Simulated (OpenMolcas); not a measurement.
# HCl (SMILES Cl), step by step

We compute a single-point energy (HF/3-21G), then the energy (CASSCF(2,2)/3-21G), then the energy (CASPT2(2,2)/3-21G), then a single-point energy (SC-NEVPT2(2,2)/3-21G), then the energy (MRCI(2,2)/3-21G) of HCl. 

Program for the calculation: OpenMolcas 26.06.

1 further run of the same task is left out (set aside as unsound or not needed).

## (1) The structure to begin with

HCl has 2 atoms, charge 0, and is taken as a singlet. SMILES: `Cl`. The coordinates come from a PBE0-D4/def2-TZVP relaxation.

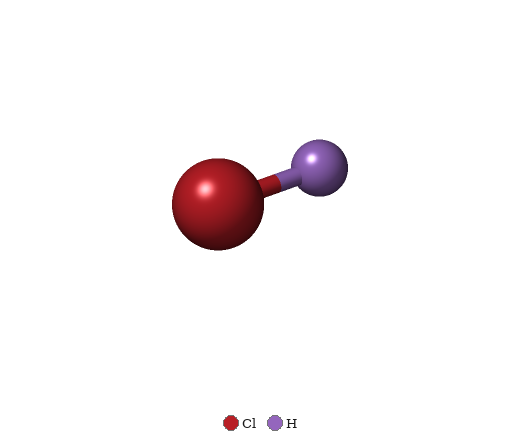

The structure, seen from a chosen angle (chlorine red, hydrogen purple).

## (2) The energy at HF/3-21G (run 1)

File input.xyz:

```xyz
2

Cl     0.546000    -0.178500     0.280800
H     -0.546000     0.178500    -0.280800
```

File step1.inp:

```
&GATEWAY
  BASLIB=$CurrDir
  COORD=input.xyz
  BASIS=3-21G
  GROUP=NoSym

&SEWARD

&SCF
  PRORBITALS=1 1
```

The basis set 3-21G is read from a file made from the Basis Set Exchange's data (not shown).

Started as:

```console
$ export MOLCAS_MEM=1860
$ pymolcas step1.inp > step1.log
```

Standard output:

```text
--- Start Module: gateway ---
[...]
--- Stop Module: gateway /rc=_RC_ALL_IS_WELL_ ---
--- Start Module: seward ---
[...]
      Basis functions           15
--- Stop Module: seward /rc=_RC_ALL_IS_WELL_ ---
--- Start Module: scf ---
[...]
       Convergence after   8 Iterations
[...]
::    Total SCF energy                               -457.8693115574
[...]
      Total spin, S                                     0.0000000000
[...]
      Total electronic charge=   18.000000
      Total            charge=   -0.000000
[...]
      Dipole Moment (debye):
      Origin of the operator (angstrom)=    0.5154   -0.1685    0.2651
                   X= -1.5803E+00               Y=  5.1665E-01               Z= -8.1275E-01           Total=  1.8507E+00
      Quadrupole Moment (debye*angstrom):
[...]
--- Stop Module: scf /rc=_RC_ALL_IS_WELL_ ---
[...]
```

Wall time 2.3 s (1 thread of Intel Xeon Platinum 8259CL at 2.50GHz (Skylake/Cascade Lake), shared host); peak memory 0.37 GiB.

## (3) A single-point energy at CASSCF(2,2)/3-21G (run 2)

input.xyz is that of step 2.

File step2.input:

```
* ClH CASSCF
&GATEWAY
BASLIB=$CurrDir
COORD=input.xyz
BASIS=3-21G
GROUP=NoSym
&SEWARD
&RASSCF
FILEORB=$CurrDir/step1.ScfOrb
SPIN=1
NACTEL=2 0 0
INACTIVE=8
RAS2=2
ORBLISTING=Nothing
```

The basis set 3-21G is read from a file made from the Basis Set Exchange's data (not shown).

Started as:

```console
$ export MOLCAS_MEM=1860
$ pymolcas step2.input > step2.log
```

Standard output:

```text
--- Start Module: gateway ---
[...]
--- Stop Module: gateway /rc=_RC_ALL_IS_WELL_ ---
--- Start Module: seward ---
[...]
      Basis functions           15
--- Stop Module: seward /rc=_RC_ALL_IS_WELL_ ---
[...]
--- Start Module: rasscf ---
[...]
      Number of active orbitals                  2
[...]
      Spin quantum number                      0.0
[...]
      Active orbitals                            2
[...]
      Number of CSFs                             3
[...]
      Number of root(s) required                 1
[...]
      Convergence after 90 iterations
[...]
      printout of CI-coefficients larger than  0.05 for root  1
      energy=    -457.888526
      conf/sym  11     Coeff  Weight
             1  20   0.99312 0.98629
             3  02  -0.11710 0.01371
      Natural orbitals and occupation numbers for root  1
      sym 1:   1.972576   0.027424
      ************************************************************************************************************************
      *                                                    Final results                                                     *
[...]
::    RASSCF root number  1 Total energy:   -457.88852648
[...]
      Total electronic charge=   18.000000
      Total            charge=   -0.000000
[...]
      Dipole Moment (debye):
      Origin of the operator (angstrom)=    0.5154   -0.1685    0.2651
                   X= -1.4511E+00               Y=  4.7440E-01               Z= -7.4629E-01           Total=  1.6993E+00
      Quadrupole Moment (debye*angstrom):
[...]
--- Stop Module: rasscf /rc=_RC_ALL_IS_WELL_ ---
[...]
```

It took 5.1 s on 1 thread of Intel Xeon Platinum 8259CL at 2.50GHz (Skylake/Cascade Lake), shared host; peak memory 0.37 GiB.

## (4) The energy at CASPT2(2,2)/3-21G (run 3)

input.xyz is that of step 3.

File step3.input:

```
* ClH CASPT2
>>> EXPORT MOLCAS_PRINT=2
&GATEWAY
BasLib
$CurrDir
Coord
input.xyz
Basis
3-21G
Group
NoSym
&SEWARD
&RASSCF
FileOrb
$CurrDir/step2.RasOrb
Spin
1
Nactel
2 0 0
Inactive
8
Ras2
2
OrbListing
Nothing
&CASPT2
Imaginary
0.1
Frozen
5
```

The basis set 3-21G is read from a file made from the Basis Set Exchange's data (not shown).

Started as:

```console
$ export MOLCAS_MEM=1860
$ pymolcas step3.input > step3.log
```

Standard output:

```text
--- Start Module: gateway ---
[...]
--- Stop Module: gateway /rc=_RC_ALL_IS_WELL_ ---
[...]
      Basis functions           15
[...]
--- Start Module: rasscf ---
[...]
      Number of active orbitals                  2
[...]
      Spin quantum number                      0.0
[...]
      Active orbitals                            2
[...]
      Number of CSFs                             3
[...]
      Number of root(s) required                 1
[...]
      Convergence after  4 iterations
[...]
      printout of CI-coefficients larger than  0.05 for root  1
      energy=    -457.888526
      conf/sym  11     Coeff  Weight
             1  20   0.99312 0.98629
             3  02  -0.11710 0.01371
      Natural orbitals and occupation numbers for root  1
      sym 1:   1.972576   0.027424
      ************************************************************************************************************************
      *                                                    Final results                                                     *
[...]
::    RASSCF root number  1 Total energy:   -457.88852648
[...]
      Total electronic charge=   18.000000
      Total            charge=   -0.000000
[...]
      Dipole Moment (debye):
      Origin of the operator (angstrom)=    0.5154   -0.1685    0.2651
                   X= -1.4511E+00               Y=  4.7440E-01               Z= -7.4628E-01           Total=  1.6993E+00
      Quadrupole Moment (debye*angstrom):
[...]
--- Stop Module: rasscf /rc=_RC_ALL_IS_WELL_ ---
--- Start Module: caspt2 ---
[...]
 ###    WARNING: User changed nr of frozen orbitals.                         ###
 ###############################################################################
[...]
      E2 (Variational):          -0.0369802576
      Total energy:            -457.9255067376
[...]
      Reference weight:           0.98656
[...]
::    CASPT2 Root  1     Total energy:   -457.92550674
[...]
--- Stop Module: caspt2 /rc=_RC_ALL_IS_WELL_ ---
[...]
```

Wall time 2.5 s (1 thread of Intel Xeon Platinum 8259CL at 2.50GHz (Skylake/Cascade Lake), shared host); peak memory 0.37 GiB.

## (5) A single-point energy at SC-NEVPT2(2,2)/3-21G (run 4)

input.xyz is that of step 4.

File step4.input:

```
&gateway
baslib=$CurrDir
coord=input.xyz
basis=3-21G
group=NoSym
&seward
&rasscf
fileorb=$CurrDir/step2.RasOrb
spin=1
nactel=2 0 0
inactive=8
ras2=2
orblisting=Nothing
&caspt2
sc-nevpt2
frozen=5
```

The basis set 3-21G is read from a file made from the Basis Set Exchange's data (not shown).

Started as:

```console
$ export MOLCAS_MEM=1860
$ pymolcas step4.input > step4.log
```

Standard output:

```text
--- Start Module: gateway ---
[...]
--- Stop Module: gateway /rc=_RC_ALL_IS_WELL_ ---
[...]
      Basis functions           15
[...]
--- Start Module: rasscf ---
[...]
      Number of active orbitals                  2
[...]
      Spin quantum number                      0.0
[...]
      Active orbitals                            2
[...]
      Number of CSFs                             3
[...]
      Number of root(s) required                 1
[...]
      Convergence after  4 iterations
[...]
      printout of CI-coefficients larger than  0.05 for root  1
      energy=    -457.888526
      conf/sym  11     Coeff  Weight
             1  20   0.99312 0.98629
             3  02  -0.11710 0.01371
      Natural orbitals and occupation numbers for root  1
      sym 1:   1.972576   0.027424
      ************************************************************************************************************************
      *                                                    Final results                                                     *
[...]
::    RASSCF root number  1 Total energy:   -457.88852648
[...]
      Total electronic charge=   18.000000
      Total            charge=   -0.000000
[...]
      Dipole Moment (debye):
      Origin of the operator (angstrom)=    0.5154   -0.1685    0.2651
                   X= -1.4511E+00               Y=  4.7440E-01               Z= -7.4628E-01           Total=  1.6993E+00
      Quadrupole Moment (debye*angstrom):
[...]
--- Stop Module: rasscf /rc=_RC_ALL_IS_WELL_ ---
--- Start Module: caspt2 ---
[...]
 ###    WARNING: User changed nr of frozen orbitals.                         ###
 ###############################################################################
[...]
      E2 (Variational):          -0.0374000558
[...]
      E2 (Variational):          -0.0373823290
      Total energy:            -457.9259088090
[...]
      Reference weight:           0.98625
[...]
::    SC-NEVPT2 Root  1     Total energy:   -457.92590881
[...]
--- Stop Module: caspt2 /rc=_RC_ALL_IS_WELL_ ---
[...]
```

Run time: 2.2 s. Hardware: 1 thread of Intel Xeon Platinum 8259CL at 2.50GHz (Skylake/Cascade Lake), shared host; peak memory 0.37 GiB.

## (6) A single-point energy at MRCI(2,2)/3-21G (run 5)

input.xyz is that of step 5.

File step5.input:

```
&GATEWAY
  BasLib=$CurrDir
  Coord=input.xyz
  Basis=3-21G
  Group=NoSym

&SEWARD

&RASSCF
  FileOrb=$CurrDir/step2.RasOrb
  Spin=1
  Nactel=2 0 0
  Inactive=8
  Ras2=2
  OrbListing=Nothing

&MOTRA
  LumOrb
  Frozen=5

&GUGA
  Electrons=8
  Spin=1
  Inactive=3
  Active=2
  CIAll=1

&MRCI
  SDCI
```

The basis set 3-21G is read from a file made from the Basis Set Exchange's data (not shown).

Started as:

```console
$ export MOLCAS_MEM=1860
$ pymolcas step5.input > step5.log
```

Standard output:

```text
--- Start Module: gateway ---
[...]
--- Stop Module: gateway /rc=_RC_ALL_IS_WELL_ ---
[...]
      Basis functions           15
[...]
      Number of active orbitals                  2
[...]
      Spin quantum number                      0.0
[...]
      Active orbitals                            2
[...]
      Number of CSFs                             3
[...]
      Number of root(s) required                 1
[...]
      Convergence after  4 iterations
[...]
      printout of CI-coefficients larger than  0.05 for root  1
      energy=    -457.888526
      conf/sym  11     Coeff  Weight
             1  20   0.99312 0.98629
             3  02  -0.11710 0.01371
      Natural orbitals and occupation numbers for root  1
      sym 1:   1.972576   0.027424
      ************************************************************************************************************************
      *                                                    Final results                                                     *
[...]
::    RASSCF root number  1 Total energy:   -457.88852648
[...]
      Dipole Moment (debye):
      Origin of the operator (angstrom)=    0.5154   -0.1685    0.2651
                   X= -1.4511E+00               Y=  4.7440E-01               Z= -7.4628E-01           Total=  1.6993E+00
      Quadrupole Moment (debye*angstrom):
[...]
      *** WARNING: Default frozen orbitals is overwritten by user input.
      *** Default values:   5
[...]
--- Start Module: guga ---
[...]
--- Stop Module: guga /rc=_RC_ALL_IS_WELL_ ---
--- Start Module: mrci ---
[...]
       (But an ACPF correction will be computed)
       USE THE DEFAULT ACPF G-VALUE GFAC=  0.25000000000000000
[...]
                      CI ENERGY:  -457.93077268
[...]
                ACPF CORRECTION:    -0.00057331
[...]
      Total electronic charge=   18.000000
      Total            charge=   -0.000000
[...]
     ACPF CORRECTION:     -0.00057331
[...]
  CI State   1     Total energy:   -457.93077268     QDav:     -0.00076789     QACPF:     -0.00057331
[...]
--- Stop Module: mrci /rc=_RC_ALL_IS_WELL_ ---
[...]
```

It took 2.4 s on 1 thread of Intel Xeon Platinum 8259CL at 2.50GHz (Skylake/Cascade Lake), shared host; peak memory 0.37 GiB.

## (7) Summary of results

```
                                                   quantity          value
                              run 1, HF/3-21G: total energy  -457.86931 Eh
                             run 1, HF/3-21G: dipole moment         1.85 D
                               run 1, HF/3-21G: HOMO energy      -13.04 eV
                               run 1, HF/3-21G: LUMO energy        4.67 eV
                             run 1, HF/3-21G: HOMO–LUMO gap       17.72 eV
                     run 2, CASSCF(2,2)/3-21G: total energy  -457.88853 Eh
   run 2, CASSCF(2,2)/3-21G: dipole moment (CASSCF density)         1.70 D
                     run 3, CASPT2(2,2)/3-21G: total energy  -457.92551 Eh
   run 3, CASPT2(2,2)/3-21G: dipole moment (CASSCF density)         1.70 D
                  run 4, SC-NEVPT2(2,2)/3-21G: total energy  -457.92591 Eh
run 4, SC-NEVPT2(2,2)/3-21G: dipole moment (CASSCF density)         1.70 D
                       run 5, MRCI(2,2)/3-21G: total energy  -457.93077 Eh
     run 5, MRCI(2,2)/3-21G: dipole moment (CASSCF density)         1.70 D
```
